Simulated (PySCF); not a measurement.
**C4H6Se (SMILES C[Se]C1C=C1): levels of theory compared**

Aim: a comparison of 6 runs (HF/STO-3G, HF/3-21G, HF/6-31G**, B3LYP/6-31G*, M06-2X/def2-SVP, CCSD/pcseg-1) of C4H6Se. 

Program for the calculation: PySCF 2.14.0.

## 1. The molecule

C4H6Se has 11 atoms, charge 0, and is taken as a singlet. As SMILES, `C[Se]C1C=C1`. Geometry: a GFN2-xTB relaxation, a rough one for these elements and not checked as a minimum. This is one conformer, not always the lowest.

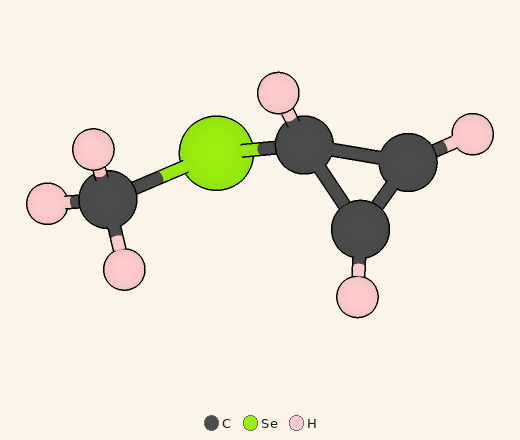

Viewed from a chosen angle; carbon dark grey, selenium green, hydrogen pink.

## 2. Energy and forces at HF/STO-3G (run 1)

Contents of job.py:

```python
from pyscf import gto, scf

system = gto.M(
    atom='''
C   -1.237310   0.832840   1.427280
Se   0.297630   1.458440   0.387100
C    0.849660  -0.326100  -0.234690
C    1.481100  -0.525850  -1.567510
C    0.250970  -0.933860  -1.459240
H   -1.657360   1.692570   1.941000
H   -1.974580   0.399280   0.756360
H   -0.893530   0.096440   2.148920
H    1.137480  -0.941980   0.614820
H    2.367150  -0.381910  -2.134720
H   -0.621220  -1.369870  -1.879320
''',
    max_memory=1860,
    basis='sto-3g',
    charge=0,
    verbose=4,
)

calc0 = scf.RHF(system)
calc0.conv_tol = 1e-10
calc0.kernel()
if not calc0.converged:
    calc0 = calc0.newton().run(calc0.mo_coeff, calc0.mo_occ)

e_final = calc0.e_tot
print('E(%s) = %.9f' % ('HF', e_final))
grad = calc0.nuc_grad_method().kernel()
dip = calc0.dip_moment()
pop, q = calc0.mulliken_pop()
```

Command:

```console
$ OMP_NUM_THREADS=1 python job.py
```

Output:

```text
PySCF version 2.14.0

[... 67 lines left out ...]
converged SCF energy = -2526.54130917067
[... 12 lines left out ...]
Dipole moment(X, Y, Z, Debye): -0.47563, -1.80170, -0.51530
[... 56 lines left out ...]
charge of   10H =      0.09932
```

It took 9.7 s on 1 thread of Intel Xeon at 2.50GHz (Skylake/Cascade Lake), shared host; peak memory 0.12 GiB.

## 3. Energy and gradient at HF/3-21G (run 2)

Contents of input.py:

```python
from pyscf import gto, scf

mol = gto.M(
    atom='''
C   -1.237310   0.832840   1.427280
Se   0.297630   1.458440   0.387100
C    0.849660  -0.326100  -0.234690
C    1.481100  -0.525850  -1.567510
C    0.250970  -0.933860  -1.459240
H   -1.657360   1.692570   1.941000
H   -1.974580   0.399280   0.756360
H   -0.893530   0.096440   2.148920
H    1.137480  -0.941980   0.614820
H    2.367150  -0.381910  -2.134720
H   -0.621220  -1.369870  -1.879320
''',
    max_memory=1860,
    basis='3-21g',
    spin=0,
    verbose=4,
    charge=0,
)

mf = scf.RHF(mol)
mf.conv_tol = 1e-10
mf.kernel()
if not mf.converged:
    mf = mf.newton().run(mf.mo_coeff, mf.mo_occ)

e_final = mf.e_tot
print('Final energy', e_final)
grad = mf.nuc_grad_method().kernel()
dip = mf.dip_moment()
pop, q = mf.mulliken_pop()
```

Command:

```console
$ OMP_NUM_THREADS=1 python input.py
```

Output:

```text
PySCF version 2.14.0

[... 69 lines left out ...]
converged SCF energy = -2542.46229817209
Final energy -2542.462298172089
[... 11 lines left out ...]
Dipole moment(X, Y, Z, Debye): -0.47161, -1.76389, -0.63728
[... 82 lines left out ...]
charge of   10H =      0.25813
```

Wall time 12 s (1 thread of Intel Xeon at 2.50GHz (Skylake/Cascade Lake), shared host); peak memory 0.14 GiB.

Runs 3 to 5 aren't shown in full; the table further down has their settings and results.

## 4. The energy at CCSD/pcseg-1 (run 6)

Contents of geometry.xyz:

```xyz
11
C4H6Se
C     -1.237310     0.832840     1.427280
Se     0.297630     1.458440     0.387100
C      0.849660    -0.326100    -0.234690
C      1.481100    -0.525850    -1.567510
C      0.250970    -0.933860    -1.459240
H     -1.657360     1.692570     1.941000
H     -1.974580     0.399280     0.756360
H     -0.893530     0.096440     2.148920
H      1.137480    -0.941980     0.614820
H      2.367150    -0.381910    -2.134720
H     -0.621220    -1.369870    -1.879320
```

Contents of job.py:

```python
# C[Se]C1C=C1
from pyscf import gto, scf, cc

system = gto.M(
    atom='geometry.xyz',
    basis='pcseg-1',
    max_memory=1860,
    charge=0,
    verbose=4,
)

calc0 = scf.RHF(system)
calc0.conv_tol = 1e-10
calc0.kernel()
if not calc0.converged:
    calc0 = calc0.newton().run(calc0.mo_coeff, calc0.mo_occ)

mycc = cc.CCSD(calc0, frozen=13)
mycc.kernel()
etot = mycc.e_tot
print('E(%s) = %.9f' % ('CCSD', etot))
dip = calc0.dip_moment()
pop, q = calc0.mulliken_pop()
```

Command:

```console
$ OMP_NUM_THREADS=1 python job.py
```

Output:

```text
PySCF version 2.14.0

[... 69 lines left out ...]
converged SCF energy = -2554.33709362901
[... 12 lines left out ...]
Init t2, MP2 energy = -2555.00595563478  E_corr(MP2) -0.66886200577665
[... 12 lines left out ...]
CCSD converged
[... 2 lines left out ...]
Dipole moment(X, Y, Z, Debye): -0.62900, -1.94212, -0.53497
[... 125 lines left out ...]
charge of   10H =      0.11789
```

Run time: 95 s. Hardware: 1 thread of Intel Xeon at 2.50GHz (Skylake/Cascade Lake), shared host; peak memory 0.97 GiB.

## 5. The series

```tsv
run	level	integration grid	task	energy (Eh)	dipole moment (D) of the reference	HOMO energy (eV)	LUMO energy (eV)	wall time
1	HF/STO-3G	–	gradient	-2526.541309	1.93	-6.33	8.24	9.7 s
2	HF/3-21G	–	gradient	-2542.462298	1.93	-8.25	4.19	12 s
3	HF/6-31G** (spherical functions)	–	gradient	-2554.399598	2.27	-8.30	3.99	71 s
4	B3LYP/6-31G* (spherical functions)	5	gradient	-2557.214620	2.16	-5.42	-0.15	1.8 min
5	M06-2X/def2-SVP	5	gradient	-2557.026779	1.97	-6.86	0.71	4.5 min
6	CCSD/pcseg-1	–	energy	-2555.049236	2.11	-8.46	3.50	95 s
```

## 6. Results

| quantity | value |
| --- | --- |
| run 6: total energy | -2555.04924 Eh |
| run 6: dipole moment (Hartree–Fock density) | 2.11 D |
| run 6: HOMO energy (Hartree–Fock orbitals) | -8.46 eV |
| run 6: LUMO energy (Hartree–Fock orbitals) | 3.50 eV |
| run 6: HOMO–LUMO gap (Hartree–Fock orbitals) | 11.97 eV |
| run 6: correlation energy (13 core orbitals frozen) | -712.1 mEh |
| run 6: T1 diagnostic | 0.009 |

What this shows: Over runs 1, 2, 3, 4, 5 the dipole moment (its size) runs from 1.93 D (HF/STO-3G) to 2.27 D (HF/6-31G**). Over runs 1, 2, 3, 4, 5 the HOMO–LUMO gap runs from 5.27 eV (B3LYP/6-31G*) to 14.57 eV (HF/STO-3G). The two ends differ in method and basis. Totals of different functionals can't be ranked against each other. In run 1 the basis is minimal, so the values are rough. All runs together took 9.4 min, the longest 4.5 min.
